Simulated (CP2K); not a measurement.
**PM6 run of C3H3AlCl2 (SMILES [Cl][Al]([Cl])[CH]1C=C1)**

What is the energy difference between two shapes of C3H3AlCl2 at PM6? 

The calculation is run with CP2K 2026.2.

**1. The molecule**

C3H3AlCl2 has 9 atoms, charge 0, and is taken as a singlet. As SMILES, `[Cl][Al]([Cl])[CH]1C=C1`. The shape comes from GFN2-xTB, which is rough for such elements, and wasn't checked as a minimum.

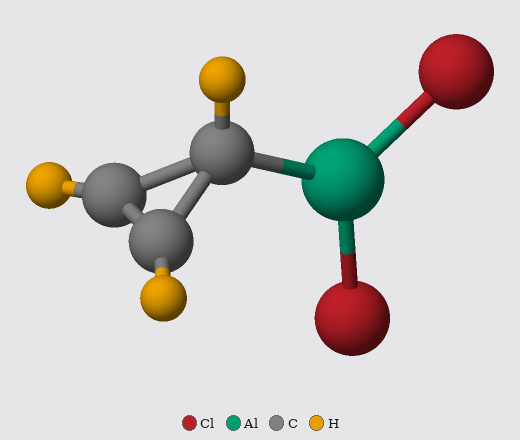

The structure, seen from a chosen angle (chlorine red, aluminium teal, carbon grey, hydrogen amber).

**2. The energy at PM6**

molecule.pdb

```
HETATM    1 Cl   MOL A   1      -0.128  -1.816  -2.922  1.00  0.00          CL
HETATM    2 Al   MOL A   1       0.329  -1.248  -1.025  1.00  0.00          AL
HETATM    3 Cl   MOL A   1       1.472  -2.460   0.147  1.00  0.00          CL
HETATM    4 C    MOL A   1      -0.326   0.473  -0.283  1.00  0.00           C
HETATM    5 C    MOL A   1       0.406   1.183   0.854  1.00  0.00           C
HETATM    6 C    MOL A   1      -0.702   0.613   1.191  1.00  0.00           C
HETATM    7 H    MOL A   1      -0.877   1.134  -0.964  1.00  0.00           H
HETATM    8 H    MOL A   1       1.267   1.757   1.091  1.00  0.00           H
HETATM    9 H    MOL A   1      -1.441   0.363   1.911  1.00  0.00           H
END
```

molecule.inp

```
&GLOBAL
   PROJECT molecule
   RUN_TYPE ENERGY
   PRINT_LEVEL MEDIUM
&END GLOBAL

&FORCE_EVAL
   METHOD Quickstep
   &DFT
      &QS
         METHOD PM6
         EPS_DEFAULT 1.0E-10
         &SE
            &COULOMB
               CUTOFF [angstrom] 50
               RC_RANGE [angstrom] 0
            &END COULOMB
            &EXCHANGE
               CUTOFF [angstrom] 50
               RC_RANGE [angstrom] 0
            &END EXCHANGE
         &END SE
      &END QS
      &POISSON
         PERIODIC NONE
         POISSON_SOLVER ANALYTIC
      &END POISSON
      &SCF
         SCF_GUESS ATOMIC
         EPS_SCF 1.0E-06
         MAX_SCF 50
         &OT
            MINIMIZER CG
            PRECONDITIONER FULL_ALL
         &END OT
         &OUTER_SCF
            EPS_SCF 1.0E-06
            MAX_SCF 8
         &END OUTER_SCF
      &END SCF
      &PRINT
         &MOMENTS
            PERIODIC F
            REFERENCE COM
            MAX_MOMENT 1
         &END MOMENTS
         &MO_CUBES
            NLUMO 3
            NHOMO -1
            WRITE_CUBE F
         &END MO_CUBES
         &HIRSHFELD OFF
         &END HIRSHFELD
      &END PRINT
   &END DFT
   &SUBSYS
      &CELL
         ABC 18.9 20.2 20.8
         PERIODIC NONE
      &END CELL
      &TOPOLOGY
         COORD_FILE_NAME molecule.pdb
         COORD_FILE_FORMAT PDB
         CONN_FILE_FORMAT OFF
         &CENTER_COORDINATES
         &END CENTER_COORDINATES
      &END TOPOLOGY
   &END SUBSYS
&END FORCE_EVAL
```

On the command line:

```
$ OMP_NUM_THREADS=1 cp2k.psmp -i molecule.inp > molecule.out 2>&1
```

Standard output:

```text
CP2K| version string:                                       CP2K version 2026.2
[...]
 GLOBAL| Method name                                                        CP2K
[...]
 GLOBAL| Run type                                                         ENERGY
[...]
                             - Atoms:                                          9
[...]
                             - Spherical basis functions:                     42
[...]
 Number of electrons:                                                         32
[...]
     1 OT CG       0.15E+00    0.0     0.27590372       -29.5775023715 -2.96E+01
[...]
     6 OT CG       0.29E+00    0.0     0.00000073       -35.6358582144 -5.53E-10
  *** SCF run converged in     6 steps ***
  Core-core repulsion energy [eV]:                           2027.46438387125363
  Core Hamiltonian energy [eV]:                             -1559.54386624522340
  Two-electron integral energy [eV]:                        -2875.24306910912810
  Electronic energy [eV]:                                   -2997.16540079978768
  Total energy [eV]:                                         -969.70101692853393
  Atomic reference energy [eV]:                               968.19719663671162
  Heat of formation [kcal/mol]:                               -34.67892251775112
[...]
 SE_DIPOLE| Moment [Debye]          0.59519285      -1.78088626      -1.02836747
 SE_DIPOLE| Derivative [a.u.]       0.00000000       0.00000000       0.00000000
 *** WARNING in qs_scf_post_se.F:140 :: Printing of MO cube files not ***
 *** implemented for Semi-Empirical method.                           ***
 ENERGY| Total FORCE_EVAL ( QS ) energy [hartree]            -35.635858214351515
[...]
```

It took 1.4 s on 1 thread of Intel Xeon Platinum 8488C (Sapphire Rapids), shared host; peak memory 0.19 GiB.

**3. The distorted shape, same level**

molecule.pdb

```
HETATM    1 Cl   MOL A   1      -0.168  -1.724  -2.831  1.00  0.00          CL
HETATM    2 Al   MOL A   1       0.419  -1.223  -1.039  1.00  0.00          AL
HETATM    3 Cl   MOL A   1       1.497  -2.308   0.113  1.00  0.00          CL
HETATM    4 C    MOL A   1      -0.412   0.501  -0.296  1.00  0.00           C
HETATM    5 C    MOL A   1       0.389   1.190   0.945  1.00  0.00           C
HETATM    6 C    MOL A   1      -0.628   0.719   1.199  1.00  0.00           C
HETATM    7 H    MOL A   1      -0.965   1.099  -1.008  1.00  0.00           H
HETATM    8 H    MOL A   1       1.323   1.854   1.041  1.00  0.00           H
HETATM    9 H    MOL A   1      -1.442   0.497   1.882  1.00  0.00           H
END
```

qs.inp

```
&GLOBAL
    PROJECT_NAME qs
    RUN_TYPE ENERGY
    PRINT_LEVEL MEDIUM
&END GLOBAL
&FORCE_EVAL
    METHOD QS
    &DFT
        &QS
            METHOD PM6
            EPS_DEFAULT 1.0E-10
            &SE
                &COULOMB
                    CUTOFF [angstrom] 50
                    RC_RANGE [angstrom] 0
                &END COULOMB
                &EXCHANGE
                    CUTOFF [angstrom] 50
                    RC_RANGE [angstrom] 0
                &END EXCHANGE
            &END SE
        &END QS
        &POISSON
            PERIODIC NONE
            POISSON_SOLVER ANALYTIC
        &END POISSON
        &SCF
            SCF_GUESS ATOMIC
            EPS_SCF 1.0E-06
            MAX_SCF 50
            &OT
                MINIMIZER CG
                PRECONDITIONER FULL_ALL
            &END OT
            &OUTER_SCF
                EPS_SCF 1.0E-06
                MAX_SCF 8
            &END OUTER_SCF
        &END SCF
        &PRINT
            &MOMENTS
                PERIODIC F
                REFERENCE COM
                MAX_MOMENT 1
            &END MOMENTS
            &MO_CUBES
                NLUMO 3
                NHOMO -1
                WRITE_CUBE F
            &END MO_CUBES
            &HIRSHFELD OFF
            &END HIRSHFELD
        &END PRINT
    &END DFT
    &SUBSYS
        &CELL
            ABC 18.9 20.2 20.7
            PERIODIC NONE
        &END CELL
        &TOPOLOGY
            COORD_FILE_NAME molecule.pdb
            COORD_FILE_FORMAT PDB
            CONN_FILE_FORMAT OFF
            &CENTER_COORDINATES
            &END CENTER_COORDINATES
        &END TOPOLOGY
    &END SUBSYS
&END FORCE_EVAL
```

On the command line:

```
$ OMP_NUM_THREADS=1 cp2k.psmp qs.inp > qs.out
```

Standard output:

```text
CP2K| version string:                                       CP2K version 2026.2
[...]
 GLOBAL| Method name                                                        CP2K
[...]
 GLOBAL| Run type                                                         ENERGY
[...]
                             - Atoms:                                          9
[...]
                             - Spherical basis functions:                     42
[...]
 Number of electrons:                                                         32
[...]
     1 OT CG       0.15E+00    0.0     0.28015038       -29.4012448738 -2.94E+01
[...]
     6 OT CG       0.32E+00    0.0     0.00000085       -35.5500185198 -9.33E-10
  *** SCF run converged in     6 steps ***
  Core-core repulsion energy [eV]:                           2055.01208540119569
  Core Hamiltonian energy [eV]:                             -1560.86156342165441
  Two-electron integral energy [eV]:                        -2923.03144406014462
  Electronic energy [eV]:                                   -3022.37728545172695
  Total energy [eV]:                                         -967.36520005053103
  Atomic reference energy [eV]:                               968.19719663671162
  Heat of formation [kcal/mol]:                                19.18629859172106
[...]
 SE_DIPOLE| Moment [Debye]         -0.44112461      -0.98626029      -0.86014721
 SE_DIPOLE| Derivative [a.u.]       0.00000000       0.00000000       0.00000000
 *** WARNING in qs_scf_post_se.F:140 :: Printing of MO cube files not ***
 *** implemented for Semi-Empirical method.                           ***
 ENERGY| Total FORCE_EVAL ( QS ) energy [hartree]            -35.550018519820874
[...]
```

Wall time 1.4 s (1 thread of Intel Xeon Platinum 8488C (Sapphire Rapids), shared host); peak memory 0.19 GiB.

**4. Results**

At PM6:

```
                              quantity           value
             first shape: total energy    -35.63586 Eh
            first shape: dipole moment          2.14 D
        first shape: heat of formation  -34.7 kcal/mol
         distorted shape: total energy    -35.55002 Eh
        distorted shape: dipole moment          1.38 D
    distorted shape: heat of formation   19.2 kcal/mol
energy change with the atoms displaced        2.336 eV
```

With the atoms displaced the energy rises by 2.34 eV (225 kJ/mol). The first shape isn't relaxed at this level, so the change isn't measured from a minimum.
